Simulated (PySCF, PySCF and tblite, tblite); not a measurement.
# C₅H₁₁NO: a path driven as rotation about a bond, and NMR exchange

Aim: the barrier and rate of rotation about a bond in C₅H₁₁NO (`CC(C)N(C)C=O`), and what it does to NMR lines.

Computed with tblite 0.8.0 (tight binding) and PySCF 2.14.0 (DFT, with response routines of our own); each step states its level. Atoms count from 0 throughout.

### 1 The starting structure

18 atoms, charge 0, multiplicity 1; geometry from: force field or distance geometry start.

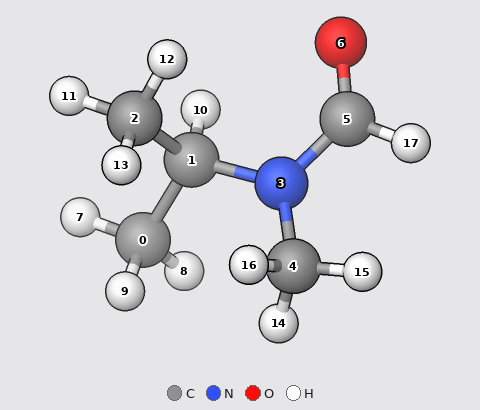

The starting geometry (carbon grey, nitrogen blue, oxygen red, hydrogen white), atoms numbered.

### 2 GFN2-xTB relaxation, start minimum

Job settings and geometry (Å):

```
{"job": {"xc": "GFN2-xTB", "basis": "xTB", "kind": "relax"}, "charge": 0, "multiplicity": 1}
C     -1.062300    -1.448600    -0.323100
C     -0.641000     0.020000    -0.447200
C     -1.386700     0.883800     0.568400
N      0.817300     0.206100    -0.311400
C      1.540700    -0.488800     0.762300
C      1.419900     1.244200    -0.981800
O      0.874500     2.020200    -1.756700
H     -2.131900    -1.544300    -0.541500
H     -0.511100    -2.076100    -1.027100
H     -0.908000    -1.842900     0.689600
H     -0.918800     0.355700    -1.443800
H     -2.480600     0.801200     0.412500
H     -1.125400     1.943200     0.466800
H     -1.174200     0.592400     1.594600
H      1.476600    -1.558200     0.600100
H      2.594200    -0.197000     0.772500
H      1.104700    -0.220600     1.724500
H      2.503500     1.315800    -0.770500
```

Run with:

```
> OMP_NUM_THREADS=1 python ens_run.py task.json out
```

This one command runs the whole study; its stages follow in the order run.

Log:

```text
step      E/eV     max force
  0    -634.36184    1.429
  1    -634.40414    1.217
  2    -634.41838    0.521
  3    -634.42837    0.315
  4    -634.44111    0.290
  5    -634.44706    0.203
  6    -634.45193    0.165
  7    -634.45488    0.121
  8    -634.45637    0.094
  9    -634.45719    0.075
 10    -634.45806    0.088
 11    -634.45915    0.090
 12    -634.46032    0.095
 13    -634.46132    0.071
 14    -634.46215    0.058
 15    -634.46292    0.068
 16    -634.46357    0.058
 17    -634.46405    0.060
 18    -634.46445    0.056
 19    -634.46490    0.058
 20    -634.46546    0.069
 21    -634.46608    0.082
 22    -634.46672    0.070
 23    -634.46737    0.068
 24    -634.46799    0.068
 25    -634.46846    0.055
 26    -634.46875    0.044
 27    -634.46901    0.036
 28    -634.46933    0.053
 29    -634.46975    0.057
 30    -634.47024    0.061
 31    -634.47077    0.057
 32    -634.47136    0.057
 33    -634.47204    0.068
 34    -634.47272    0.065
 35    -634.47333    0.062
 36    -634.47389    0.059
 37    -634.47445    0.063
 38    -634.47499    0.065
 39    -634.47544    0.042
 40    -634.47573    0.034
 41    -634.47593    0.034
 42    -634.47613    0.031
 43    -634.47638    0.036
 44    -634.47665    0.038
 45    -634.47693    0.047
 46    -634.47721    0.043
 47    -634.47749    0.038
 48    -634.47776    0.035
 49    -634.47797    0.053
 50    -634.47815    0.034
 51    -634.47831    0.030
 52    -634.47848    0.030
 53    -634.47868    0.037
 54    -634.47894    0.043
 55    -634.47926    0.043
 56    -634.47959    0.039
 57    -634.47988    0.037
 58    -634.48012    0.038
 59    -634.48039    0.043
 60    -634.48068    0.045
 61    -634.48094    0.037
 62    -634.48111    0.026
 63    -634.48124    0.031
 64    -634.48135    0.028
 65    -634.48144    0.021
 66    -634.48150    0.019
 67    -634.48155    0.017
 68    -634.48160    0.018
 69    -634.48167    0.026
 70    -634.48175    0.023
 71    -634.48184    0.028
 72    -634.48196    0.026
 73    -634.48214    0.027
 74    -634.48229    0.028
 75    -634.48240    0.022
 76    -634.48249    0.020
 77    -634.48258    0.020
 78    -634.48265    0.016
 79    -634.48270    0.014
 80    -634.48273    0.011
 81    -634.48276    0.015
 82    -634.48280    0.017
 83    -634.48283    0.016
 84    -634.48287    0.018
 85    -634.48291    0.019
 86    -634.48296    0.016
 87    -634.48302    0.020
 88    -634.48309    0.021
 89    -634.48315    0.017
 90    -634.48319    0.015
 91    -634.48323    0.016
 92    -634.48327    0.018
 93    -634.48331    0.018
 94    -634.48336    0.018
 95    -634.48339    0.016
 96    -634.48343    0.012
 97    -634.48346    0.013
 98    -634.48348    0.013
 99    -634.48350    0.014
100    -634.48352    0.012
101    -634.48355    0.012
102    -634.48358    0.013
103    -634.48362    0.017
104    -634.48367    0.023
105    -634.48375    0.026
106    -634.48386    0.028
107    -634.48398    0.024
108    -634.48408    0.022
109    -634.48416    0.017
110    -634.48422    0.020
111    -634.48428    0.018
112    -634.48431    0.016
113    -634.48433    0.013
114    -634.48435    0.011
115    -634.48436    0.007
116    -634.48437    0.007
117    -634.48438    0.007
118    -634.48439    0.008
119    -634.48440    0.009
120    -634.48442    0.010
121    -634.48443    0.011
122    -634.48446    0.012
123    -634.48449    0.016
124    -634.48453    0.013
125    -634.48456    0.011
126    -634.48458    0.010
127    -634.48460    0.009
128    -634.48462    0.010
129    -634.48464    0.010
130    -634.48465    0.009
131    -634.48466    0.009
132    -634.48468    0.009
133    -634.48469    0.011
134    -634.48472    0.015
135    -634.48474    0.015
136    -634.48478    0.017
137    -634.48482    0.018
138    -634.48485    0.021
139    -634.48488    0.012
140    -634.48490    0.011
141    -634.48491    0.013
142    -634.48494    0.011
143    -634.48496    0.010
144    -634.48498    0.010
145    -634.48499    0.009
146    -634.48501    0.007
147    -634.48502    0.007
148    -634.48503    0.007
149    -634.48503    0.005
150    -634.48503    0.003
151    -634.48504    0.002
```

Relaxing gained 0.123 eV and moved the atoms by 0.30 Å on average (rms).

### 3 Relaxed scan, rotation

Job settings and geometry (Å):

```
{"job": {"xc": "GFN2-xTB", "basis": "xTB", "coordinate": [["t", [6, 5, 3, 1], 0.25], ["t", [6, 5, 3, 4], 0.25], ["t", [17, 5, 3, 1], 0.25], ["t", [17, 5, 3, 4], 0.25]], "kind": "drive"}, "charge": 0, "multiplicity": 1}
C     -1.023766    -1.371463    -0.482615
C     -0.652520     0.106412    -0.377189
C     -1.406646     0.788617     0.763361
N      0.788617     0.288136    -0.247657
C      1.472441    -0.297236     0.876311
C      1.443464     0.992138    -1.185337
O      0.946259     1.508092    -2.158578
H     -2.071011    -1.462897    -0.757330
H     -0.424096    -1.859349    -1.247397
H     -0.875305    -1.883271     0.465713
H     -0.907163     0.606545    -1.318351
H     -2.470931     0.789020     0.544782
H     -1.076568     1.819073     0.870465
H     -1.254093     0.267253     1.705883
H      1.401968    -1.386977     0.851062
H      2.524488    -0.018695     0.843986
H      1.048090     0.061442     1.815833
H      2.528013     1.059477    -0.974598
```

Log:

```text
point  coordinate     E/eV
  0    103.800     -634.43494
  1    118.000     -634.28764
  2    132.500     -634.07323
  3    147.500     -633.80219
  4    163.400     -633.57244
  5    179.800     -633.49064
  6    196.100     -633.58162
  7    211.900     -633.79501
  8    227.000     -634.04843
  9    241.600     -634.27980
 10    255.700     -634.42672
 11    269.800     -634.47770
```

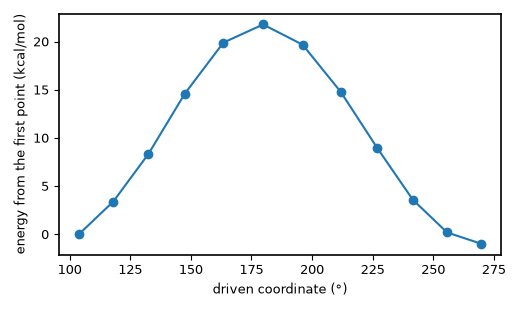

Energy along the scan.

### 4 Nudged elastic band, leg 1

The job, as its differences from that of step 3:

```diff
@@ -1,2 +1,2 @@
-{"job": {"xc": "GFN2-xTB", "basis": "xTB", "coordinate": [["t", [6, 5, 3, 1], 0.25], ["t", [6, 5, 3, 4], 0.25], ["t", [17, 5, 3, 1], 0.25], ["t", [17, 5, 3, 4], 0.25]], "kind": "drive"}, "charge": 0, "multiplicity": 1}
+{"job": {"xc": "GFN2-xTB", "basis": "xTB", "kind": "neb"}, "charge": 0, "multiplicity": 1}
 C     -1.023766    -1.371463    -0.482615
```

Log:

```text
image   E - E0 / eV
  0       0.0000
  1       0.0909
  2       0.5972
  3       0.9936
  4       0.4766
  5       0.0712
  6       0.0038
```

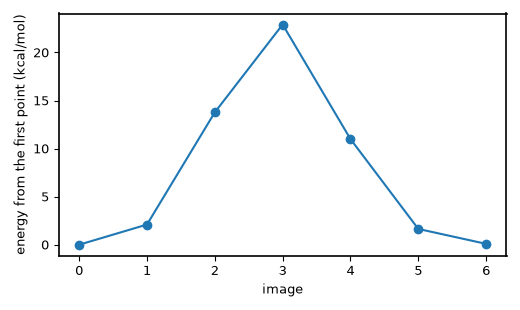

Energy along the band.

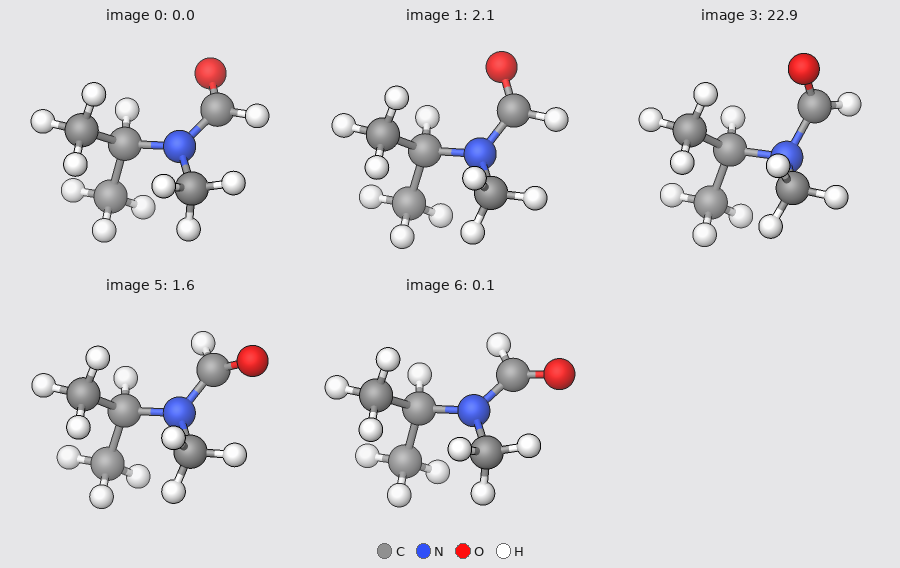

Images along the band, with energies in kcal/mol.

### 5 Saddle search, leg 1

Job settings and geometry (Å):

```
{"job": {"xc": "GFN2-xTB", "basis": "xTB", "kind": "saddle"}, "charge": 0, "multiplicity": 1}
C     -1.049570    -1.521406    -0.472923
C     -0.588550    -0.065353    -0.489502
C     -1.309176     0.763079     0.575487
N      0.881757    -0.026990    -0.406132
C      1.447689    -0.236870     0.919689
C      1.390672     1.162775    -0.990775
O      1.211691     2.278484    -0.604033
H     -2.109038    -1.571568    -0.709768
H     -0.495098    -2.094662    -1.210412
H     -0.895560    -1.969232     0.505011
H     -0.827837     0.353397    -1.475959
H     -2.371131     0.805553     0.347141
H     -0.918679     1.778068     0.591862
H     -1.186480     0.319323     1.560622
H      1.028986    -1.147702     1.339171
H      2.523877    -0.371173     0.806830
H      1.269495     0.598440     1.606983
H      1.996954     0.945837    -1.893290
```

Log:

```text
step      E/eV     max force
  0    -633.49148   0.0349
  1    -633.49253   0.0574
  2    -633.49267   0.0175
  3    -633.49272   0.0020
lowest wavenumbers (cm-1): -324.9 78.9 174.8 183.7 202.7 246.8
```

Point group C1; 1 imaginary mode, 325i cm⁻¹, carried by H17, O6, C5. Steps downhill from it reached both ends.

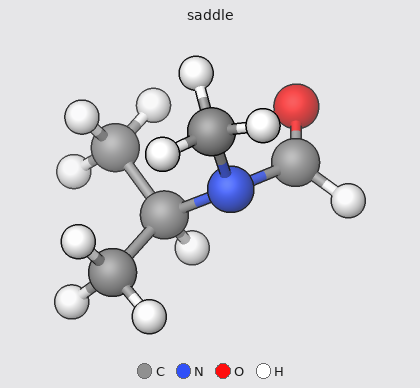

The saddle point.

### 6 Saddle search, other pyramid

Job settings and geometry (Å):

```
{"job": {"xc": "GFN2-xTB", "basis": "xTB", "kind": "saddle"}, "charge": 0, "multiplicity": 1}
C      1.403958    -1.841131     1.124315
C      1.963854    -0.887428     0.070256
C      2.722411    -1.646012    -1.020316
N      0.877925    -0.021693    -0.419455
C     -0.066276    -0.643969    -1.337878
C      1.387194     1.183872    -0.970707
O      1.202215     2.289212    -0.558813
H      2.222601    -2.322640     1.652458
H      0.798047    -1.290803     1.838478
H      0.791784    -2.614019     0.667389
H      2.663418    -0.204083     0.569679
H      3.591413    -2.133814    -0.585904
H      3.061416    -0.959664    -1.792854
H      2.091622    -2.406949    -1.473840
H     -0.452543    -1.551266    -0.881373
H     -0.895165     0.048858    -1.485799
H      0.369694    -0.881513    -2.315360
H      2.004419     0.990738    -1.871285
```

Log:

```text
step      E/eV     max force
  0    -633.43407   0.5956
  1    -633.45624   0.2301
  2    -633.45717   0.0875
  3    -633.45718   0.0399
  4    -633.45739   0.0083
  5    -633.45740   0.0041
  6    -633.45741   0.0000
lowest wavenumbers (cm-1): -289.0 69.2 180.5 186.4 210.4 228.0
```

Point group C1; 1 imaginary mode, 289i cm⁻¹, carried by H17, O6, C5. Steps downhill from it reached both ends.

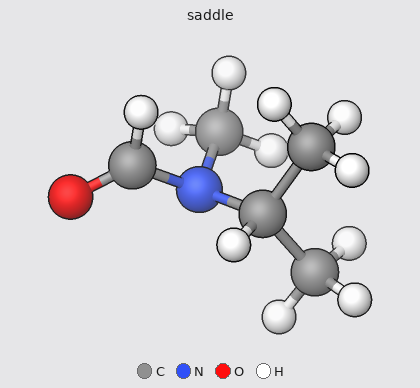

The saddle point.

### 7 Shieldings, start: PBE0/pcSseg-1 in water

Job settings and geometry (Å):

```
{"job": {"kind": "nmr", "xc": "PBE0", "basis": "pcSseg-1", "solvent": "water", "pop": false}, "charge": 0, "multiplicity": 1}
C     -1.023766    -1.371463    -0.482615
C     -0.652520     0.106412    -0.377189
C     -1.406646     0.788617     0.763361
N      0.788617     0.288136    -0.247657
C      1.472441    -0.297236     0.876311
C      1.443464     0.992138    -1.185337
O      0.946259     1.508092    -2.158578
H     -2.071011    -1.462897    -0.757330
H     -0.424096    -1.859349    -1.247397
H     -0.875305    -1.883271     0.465713
H     -0.907163     0.606545    -1.318351
H     -2.470931     0.789020     0.544782
H     -1.076568     1.819073     0.870465
H     -1.254093     0.267253     1.705883
H      1.401968    -1.386977     0.851062
H      2.524488    -0.018695     0.843986
H      1.048090     0.061442     1.815833
H      2.528013     1.059477    -0.974598
```

Log:

```text
coarse grid: 14400 points
cycle   1  E = -326.5480763328  dE =  8.856e-01  |g| = 8.244e-01  |ddm| = 3.538e+00
cycle   2  E = -326.2201153421  dE =  3.280e-01  |g| = 1.542e+00  |ddm| = 1.755e+00
cycle   3  E = -326.6737515554  dE = -4.536e-01  |g| = 1.793e-01  |ddm| = 1.291e+00
cycle   4  E = -326.6802792030  dE = -6.528e-03  |g| = 6.586e-02  |ddm| = 1.768e-01
cycle   5  E = -326.6811346006  dE = -8.554e-04  |g| = 2.109e-02  |ddm| = 5.298e-02
cycle   6  E = -326.6812263820  dE = -9.178e-05  |g| = 4.070e-03  |ddm| = 1.439e-02
cycle   7  E = -326.6812294658  dE = -3.084e-06  |g| = 1.040e-03  |ddm| = 2.845e-03
final grid: 137336 points
cycle   8  E = -326.7324408944  dE = -3.646e-05  |g| = 1.271e-02  |ddm| = 2.995e-02
cycle   9  E = -326.7323806268  dE =  6.027e-05  |g| = 2.177e-02  |ddm| = 2.425e-02
cycle  10  E = -326.7324741824  dE = -9.356e-05  |g| = 2.877e-03  |ddm| = 1.619e-02
cycle  11  E = -326.7324758719  dE = -1.689e-06  |g| = 2.393e-04  |ddm| = 1.887e-03
cycle  12  E = -326.7324758816  dE = -9.677e-09  |g| = 1.144e-04  |ddm| = 2.812e-04
cycle  13  E = -326.7324758842  dE = -2.612e-09  |g| = 2.988e-05  |ddm| = 1.051e-04
cycle  14  E = -326.7324758844  dE = -1.633e-10  |g| = 9.631e-06  |ddm| = 2.490e-05
converged SCF energy = -326.7324758844

GIAO shielding tensors (ppm)
atom      isotropic    diamagn.    paramagn.     s11        s22        s33       span
  0 C      166.024     248.766     -82.741    146.178    162.066    189.830     43.652
  1 C      143.912     246.221    -102.309    111.887    156.488    163.361     51.474
  2 C      166.231     248.634     -82.402    145.163    162.769    190.762     45.599
  3 N      112.038     334.972    -222.934    -36.672    163.966    208.820    245.492
  4 C      157.536     246.590     -89.054    140.332    145.160    187.115     46.783
  5 C       20.929     245.655    -224.726    -60.334     45.928     77.192    137.526
  6 O      -24.479     404.309    -428.789   -289.565   -120.541    336.668    626.233
  7 H       30.428      30.272       0.156     26.296     27.780     37.207     10.911
  8 H       30.747      31.132      -0.385     26.514     28.148     37.579     11.065
  9 H       30.192      31.446      -1.254     26.375     29.366     34.836      8.461
 10 H       26.908      33.840      -6.932     22.848     26.482     31.395      8.546
 11 H       30.467      30.278       0.189     26.343     27.797     37.260     10.917
 12 H       30.798      31.121      -0.323     26.497     28.299     37.600     11.103
 13 H       30.144      31.380      -1.236     26.232     29.385     34.816      8.584
 14 H       28.762      30.581      -1.818     23.614     27.851     34.822     11.208
 15 H       28.586      30.086      -1.501     24.997     26.752     34.008      9.011
 16 H       28.739      30.708      -1.969     23.531     28.114     34.572     11.042
 17 H       23.576      28.418      -4.842     19.356     24.697     26.674      7.318
```

Run time: 23 s. Hardware: 1 thread of INTEL XEON PLATINUM 8581C at 2.30GHz, shared host; peak memory 0.99 GiB.

Key values: HOMO -7.00 eV, LUMO 0.87 eV; dipole 5.31 D.

### 8 Shieldings, saddle of leg 1: PBE0/pcSseg-1 in water

Job settings and geometry (Å):

```
{"job": {"kind": "nmr", "xc": "PBE0", "basis": "pcSseg-1", "solvent": "water", "pop": false}, "charge": 0, "multiplicity": 1}
C     -1.050475    -1.521994    -0.445254
C     -0.592174    -0.065381    -0.493326
C     -1.313878     0.780446     0.557353
N      0.877925    -0.021693    -0.419455
C      1.456067    -0.265965     0.895204
C      1.387194     1.183872    -0.970707
O      1.202215     2.289212    -0.558813
H     -2.098784    -1.584161    -0.724797
H     -0.464160    -2.118712    -1.138204
H     -0.939154    -1.934747     0.553814
H     -0.834761     0.333050    -1.487398
H     -2.377328     0.807942     0.333419
H     -0.932677     1.798999     0.550315
H     -1.182401     0.359391     1.551351
H      1.063427    -1.202530     1.281815
H      2.534796    -0.367361     0.772689
H      1.259749     0.538893     1.613278
H      2.004419     0.990738    -1.871285
```

Log:

```text
coarse grid: 14400 points
cycle   1  E = -326.5104845559  dE =  8.144e-01  |g| = 7.892e-01  |ddm| = 3.570e+00
cycle   2  E = -326.2559969210  dE =  2.545e-01  |g| = 1.413e+00  |ddm| = 1.348e+00
cycle   3  E = -326.6305784565  dE = -3.746e-01  |g| = 1.543e-01  |ddm| = 9.414e-01
cycle   4  E = -326.6354998859  dE = -4.921e-03  |g| = 5.099e-02  |ddm| = 1.549e-01
cycle   5  E = -326.6360293563  dE = -5.295e-04  |g| = 1.235e-02  |ddm| = 4.368e-02
cycle   6  E = -326.6360566986  dE = -2.734e-05  |g| = 4.156e-03  |ddm| = 1.008e-02
cycle   7  E = -326.6360601272  dE = -3.429e-06  |g| = 8.876e-04  |ddm| = 3.372e-03
final grid: 137336 points
cycle   8  E = -326.6894388658  dE = -5.629e-05  |g| = 1.300e-02  |ddm| = 3.697e-02
cycle   9  E = -326.6893851887  dE =  5.368e-05  |g| = 2.139e-02  |ddm| = 2.286e-02
cycle  10  E = -326.6894740507  dE = -8.886e-05  |g| = 2.810e-03  |ddm| = 1.400e-02
cycle  11  E = -326.6894756425  dE = -1.592e-06  |g| = 2.484e-04  |ddm| = 1.817e-03
cycle  12  E = -326.6894756544  dE = -1.188e-08  |g| = 1.025e-04  |ddm| = 3.075e-04
cycle  13  E = -326.6894756566  dE = -2.197e-09  |g| = 2.875e-05  |ddm| = 1.048e-04
cycle  14  E = -326.6894756568  dE = -1.723e-10  |g| = 5.971e-06  |ddm| = 2.356e-05
converged SCF energy = -326.6894756568

GIAO shielding tensors (ppm)
atom      isotropic    diamagn.    paramagn.     s11        s22        s33       span
  0 C      163.757     247.702     -83.944    137.194    161.539    192.539     55.345
  1 C      137.148     246.311    -109.162    105.296    147.597    158.551     53.255
  2 C      168.975     250.712     -81.737    150.873    165.992    190.061     39.188
  3 N      175.356     329.577    -154.221    129.090    153.378    243.601    114.511
  4 C      158.387     247.966     -89.579    131.377    160.673    183.113     51.736
  5 C      -13.865     247.833    -261.698   -108.867    -12.756     80.028    188.895
  6 O     -262.399     402.230    -664.629   -705.756   -410.952    329.511   1035.267
  7 H       30.440      29.886       0.554     26.243     28.080     36.999     10.756
  8 H       30.700      30.654       0.045     26.527     27.938     37.634     11.107
  9 H       30.246      31.230      -0.985     26.789     29.483     34.465      7.676
 10 H       28.644      33.174      -4.529     25.585     27.506     32.843      7.258
 11 H       30.757      30.888      -0.130     26.357     28.517     37.398     11.041
 12 H       30.020      32.417      -2.397     24.531     28.901     36.627     12.096
 13 H       30.412      32.233      -1.821     27.128     29.445     34.662      7.535
 14 H       29.176      31.469      -2.293     24.493     28.552     34.481      9.988
 15 H       29.182      29.562      -0.379     24.499     27.099     35.948     11.450
 16 H       29.306      31.508      -2.202     24.514     28.103     35.300     10.786
 17 H       22.051      27.727      -5.676     17.438     21.768     26.947      9.508
```

Run time: 23 s. Hardware: 1 thread of INTEL XEON PLATINUM 8581C at 2.30GHz, shared host; peak memory 1 GiB.

In short: HOMO -6.65 eV, LUMO -0.80 eV; dipole 2.37 D.

(Continued in part 2 of 2.)

Hardware for the timed runs behind this: one thread of Intel Xeon Platinum 8581C. The machines were shared with other jobs.
